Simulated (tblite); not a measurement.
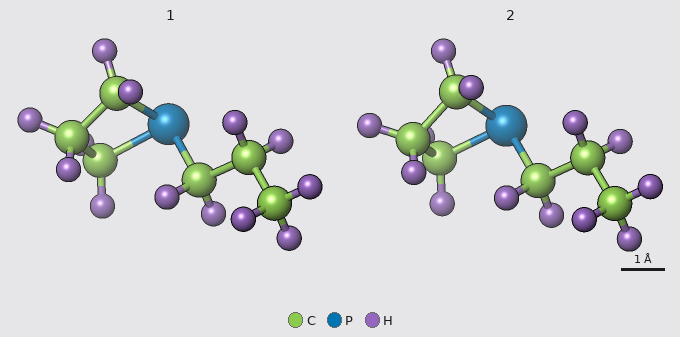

Two geometries of C₆H₁₃P, drawn at one scale. One is the start of a relaxation, the other its converged end. The picture is a ball-and-stick view, seen at a tilt.

Computed with GFN2-xTB geometry optimisation, gas phase (tblite 0.8.0). 

### Which geometry has the lower energy?

Structure 1 is the relaxed one. The energy falls by 0.174 eV in 39 geometry steps. An H atom moves most after the best rigid fit: 0.18 Å. Largest moves by element: H 0.18 Å, P 0.08 Å, C 0.07 Å. Among the contacts that change: C–P 1.817 → 1.881 Å, C–P 1.850 → 1.865 Å, C–H 1.107 → 1.093 Å, C–C 1.548 → 1.536 Å. Among the angles between lasting bonds that change: C–P–C 102.1° → 97.6°, C–P–C 102.8° → 98.8°, C–C–C 94.7° → 97.1°.
